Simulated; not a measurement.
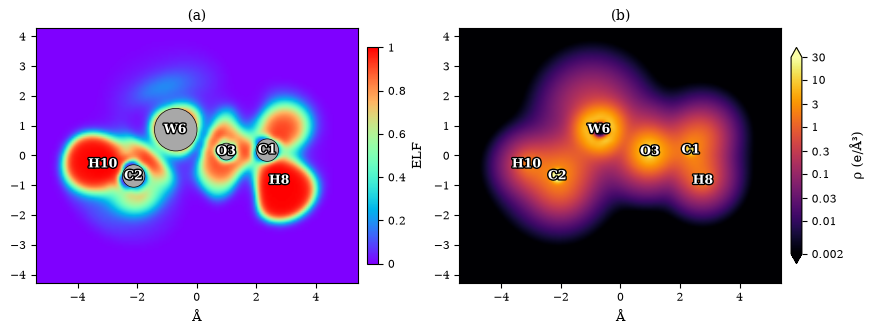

Figure. C2H6O2SW (SMILES C[O][W]([CH3])(=[O])=[S]). (a) electron localisation function; (b) electron density on the plane of atoms W6, C2 and H10. Grey discs cover the atomic cores in the ELF map.

Geometry: PBE0-D4/def2-SVP; core potentials replace the inner electrons of W.

Theory: isolated molecule in a Gaussian basis; Kohn-Sham density functional theory, functional PBE0.

```yaml
atoms:
  - { symbol: C, position_ang: [-0.7870, -0.9440, 2.0287] }
  - { symbol: C, position_ang: [0.5733, 0.0473, -2.2250] }
  - { symbol: O, position_ang: [-0.1892, -0.4628, 0.8602] }
  - { symbol: O, position_ang: [1.6413, 1.7315, 0.0351] }
  - { symbol: S, position_ang: [-1.3941, 2.2847, -0.6266] }
  - { symbol: W, position_ang: [0.2084, 0.8935, -0.3364] }
  - { symbol: H, position_ang: [-1.8075, -0.5420, 2.1356] }
  - { symbol: H, position_ang: [-0.8378, -2.0423, 1.9746] }
  - { symbol: H, position_ang: [-0.1885, -0.6600, 2.9089] }
  - { symbol: H, position_ang: [0.8417, 0.8215, -2.9603] }
  - { symbol: H, position_ang: [-0.3210, -0.4879, -2.5829] }
  - { symbol: H, position_ang: [1.4160, -0.6597, -2.1350] }
```

**What do the fields say about this system?**

The plane passes through C, O, W and H nuclei. C–O (1.40 Å): ρ at the midpoint is about 2.1 e/Å³, with its minimum of 1.7 e/Å³ about 0.5 Å from C; the ELF peaks at about 0.90 between the atoms; a shared but strongly polarised pair. C–W (2.10 Å): ρ at the midpoint is about 0.95 e/Å³; the ELF peaks at about 0.90 in the valence shell of C, 0.7 Å from its nucleus, and is about 0.55 at the midpoint. C–H (1.10 Å): the density is about 2 e/Å³ at the midpoint; the ELF climbs to about 1 towards the hydrogen, as it does in any bond to H (a covalent bond by its length). W–O (1.85 Å): ρ is about 1.1 e/Å³ halfway; the ELF peaks at about 0.80 in the valence shell of O, 0.5 Å from its nucleus, and drops to about 0.25 between the two atoms.

Time and hardware: the run behind this (12 atoms in its input) needed 9.6 s of wall time on 2 threads of Arm Neoverse V2. The command was `dft run input.yaml --threads 2 --pin off --max-ram 6090MiB --events-out events.jsonl --progress --plain --runs-dir runs`. The host was shared with other jobs. The program was a development build.
